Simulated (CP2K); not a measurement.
# CF3 (trifluoromethyl radical) at PM3

Aim: the energy change on altering one bond length of CF3 (trifluoromethyl radical) at PM3, from 2 runs. 

The calculation is run with CP2K 2026.2.

### 1 Starting point

The species is CF3 (4 atoms), meant as a doublet with charge 0. As SMILES, `F[C](F)F`. The shape is that of a PBE0-D4/def2-TZVP optimisation.

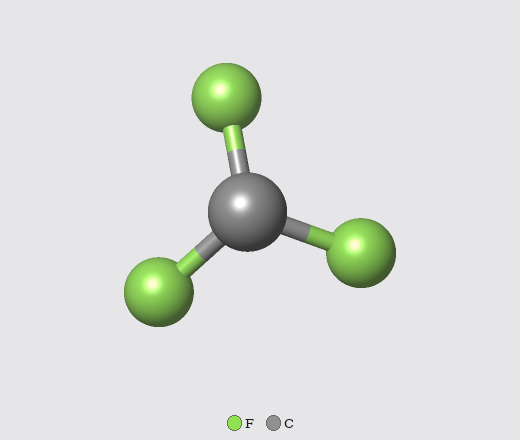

Viewed from a chosen angle; fluorine green, carbon grey.

### 2 A single-point energy at PM3

Contents of qs.inp:

```
&GLOBAL
  PROJECT qs
  RUN_TYPE ENERGY
  PRINT_LEVEL MEDIUM
&END

&FORCE_EVAL
  METHOD QUICKSTEP
  &DFT
    CHARGE 0
    MULTIPLICITY 2
    LSD T
    &QS
      METHOD PM3
      EPS_DEFAULT 1.0E-10
      &SE
        &COULOMB
          CUTOFF [angstrom] 50
          RC_RANGE [angstrom] 0
        &END
        &EXCHANGE
          CUTOFF [angstrom] 50
          RC_RANGE [angstrom] 0
        &END
      &END
    &END
    &POISSON
      PERIODIC NONE
      POISSON_SOLVER ANALYTIC
    &END
    ! SCF settings
    &SCF
      SCF_GUESS ATOMIC
      EPS_SCF 1.0E-07
      MAX_SCF 50
      &OT ON
        MINIMIZER DIIS
        PRECONDITIONER FULL_SINGLE_INVERSE
      &END
      &OUTER_SCF
        EPS_SCF 1.0E-07
        MAX_SCF 8
      &END
    &END
    &PRINT
      &MOMENTS
        PERIODIC F
        REFERENCE COM
        MAX_MOMENT 1
      &END
      &MO_CUBES
        NLUMO 3
        NHOMO -1
        WRITE_CUBE F
      &END
      &HIRSHFELD OFF
      &END
    &END
  &END
  ! atoms, cell and kinds
  &SUBSYS
    &CELL
      ABC [angstrom] 17.9 18.1 16.6
      PERIODIC NONE
    &END
    &COORD
      F      8.006800     9.057600     8.576050
      C      9.194800     8.973200     8.023950
      F      9.893200     7.987800     8.537950
      F      9.842400    10.112200     8.104750
    &END
  &END
&END
```

Launch:

```sh
$ OMP_NUM_THREADS=1 cp2k.psmp -i qs.inp > qs.out 2>&1
```

The log of the run:

```text
CP2K| version string:                                       CP2K version 2026.2
[...]
 GLOBAL| Method name                                                        CP2K
[...]
 GLOBAL| Run type                                                         ENERGY
[...]
                             - Atoms:                                          4
[...]
                             - Spherical basis functions:                     16
[...]
 Number of electrons:                                                         13
[...]
     1 OT DIIS     0.80E-01    0.0     0.15978481       -50.3596492969 -5.04E+01
[...]
     8 OT DIIS     0.80E-01    0.0     0.00000005       -52.8967936543 -5.03E-12
  *** SCF run converged in     8 steps ***
  Core-core repulsion energy [eV]:                           1501.59761887161858
  Core Hamiltonian energy [eV]:                             -2479.04574209249040
  Two-electron integral energy [eV]:                         -923.89366737239186
  Electronic energy [eV]:                                   -2940.99257577868684
  Total energy [eV]:                                        -1439.39495690706804
  Atomic reference energy [eV]:                              1433.64935877888138
  Heat of formation [kcal/mol]:                              -132.49665095560607
[...]
 SE_DIPOLE| Moment [Debye]          0.03810502       0.05809797       0.27712798
 SE_DIPOLE| Derivative [a.u.]       0.00000000       0.00000000       0.00000000
 *** WARNING in qs_scf_post_se.F:140 :: Printing of MO cube files not ***
 *** implemented for Semi-Empirical method.                           ***
 ENERGY| Total FORCE_EVAL ( QS ) energy [hartree]            -52.896793654258090
[...]
```

Run time: 1.1 s. Hardware: 1 thread of Arm Neoverse V1, shared host.

### 3 The distorted shape at the same level

Contents of molecule.inp:

```
&GLOBAL
    PROJECT_NAME molecule
    RUN_TYPE ENERGY
    PRINT_LEVEL MEDIUM
&END GLOBAL

&FORCE_EVAL
    METHOD QS
    &DFT
        CHARGE 0
        MULTIPLICITY 2
        UKS T
        # Quickstep
        &QS
            METHOD PM3
            EPS_DEFAULT 1.0E-10
            &SE
                &COULOMB
                    CUTOFF [angstrom] 50
                    RC_RANGE [angstrom] 0
                &END COULOMB
                &EXCHANGE
                    CUTOFF [angstrom] 50
                    RC_RANGE [angstrom] 0
                &END EXCHANGE
            &END SE
        &END QS
        &POISSON
            PERIODIC NONE
            POISSON_SOLVER ANALYTIC
        &END POISSON
        # SCF settings
        &SCF
            SCF_GUESS ATOMIC
            EPS_SCF 1.0E-07
            MAX_SCF 50
            &OT ON
                MINIMIZER DIIS
                PRECONDITIONER FULL_SINGLE_INVERSE
            &END OT
            &OUTER_SCF
                EPS_SCF 1.0E-07
                MAX_SCF 8
            &END OUTER_SCF
        &END SCF
        # extra output
        &PRINT
            &MOMENTS
                PERIODIC F
                REFERENCE COM
                MAX_MOMENT 1
            &END MOMENTS
            &MO_CUBES
                NLUMO 3
                NHOMO -1
                WRITE_CUBE F
            &END MO_CUBES
            &HIRSHFELD OFF
            &END HIRSHFELD
        &END PRINT
    &END DFT
    &SUBSYS
        # vacuum box
        &CELL
            ABC [angstrom] 18.1 18.1 16.6
            PERIODIC NONE
        &END CELL
        &COORD
            F      8.017722     9.070257     8.617447
            C      9.383878     8.973200     7.982553
            F     10.082278     7.987800     8.496553
            F     10.031478    10.112200     8.063353
        &END COORD
    &END SUBSYS
&END FORCE_EVAL
```

Launch:

```sh
$ OMP_NUM_THREADS=1 cp2k.psmp -i molecule.inp -o molecule.out
```

The log of the run:

```text
CP2K| version string:                                       CP2K version 2026.2
[...]
 GLOBAL| Method name                                                        CP2K
[...]
 GLOBAL| Run type                                                         ENERGY
[...]
                             - Atoms:                                          4
[...]
                             - Spherical basis functions:                     16
[...]
 Number of electrons:                                                         13
[...]
     1 OT DIIS     0.80E-01    0.0     0.14962128       -50.5399877490 -5.05E+01
[...]
     8 OT DIIS     0.80E-01    0.0     0.00000005       -52.8655907326 -3.77E-12
  *** SCF run converged in     8 steps ***
  Core-core repulsion energy [eV]:                           1453.26139034332527
  Core Hamiltonian energy [eV]:                             -2477.39117247536797
  Two-electron integral energy [eV]:                         -828.83220019242219
  Electronic energy [eV]:                                   -2891.80727257157878
  Total energy [eV]:                                        -1438.54588222825373
  Atomic reference energy [eV]:                              1433.64935877888138
  Heat of formation [kcal/mol]:                              -112.91652216062380
[...]
 SE_DIPOLE| Moment [Debye]         -0.63243297       0.08484097       0.48659200
 SE_DIPOLE| Derivative [a.u.]       0.00000000       0.00000000       0.00000000
 *** WARNING in qs_scf_post_se.F:140 :: Printing of MO cube files not ***
 *** implemented for Semi-Empirical method.                           ***
 ENERGY| Total FORCE_EVAL ( QS ) energy [hartree]            -52.865590732595223
[...]
```

Run time: 1.1 s. Hardware: 1 thread of Arm Neoverse V1, shared host.

### 4 Results

At PM3:

| quantity | value |
| --- | --- |
| first shape: total energy | -52.89679 Eh |
| first shape: dipole moment | 0.29 D |
| first shape: heat of formation | -132.5 kcal/mol |
| distorted shape: total energy | -52.86559 Eh |
| distorted shape: dipole moment | 0.80 D |
| distorted shape: heat of formation | -112.9 kcal/mol |
| energy change with the F1–C2 bond stretched from 1.313 to 1.510 Å | 0.849 eV |

In words: With the F1–C2 bond stretched from 1.313 to 1.510 Å the energy rises by 0.85 eV (81.9 kJ/mol). The first shape isn't relaxed at this level, so the change isn't measured from a minimum.
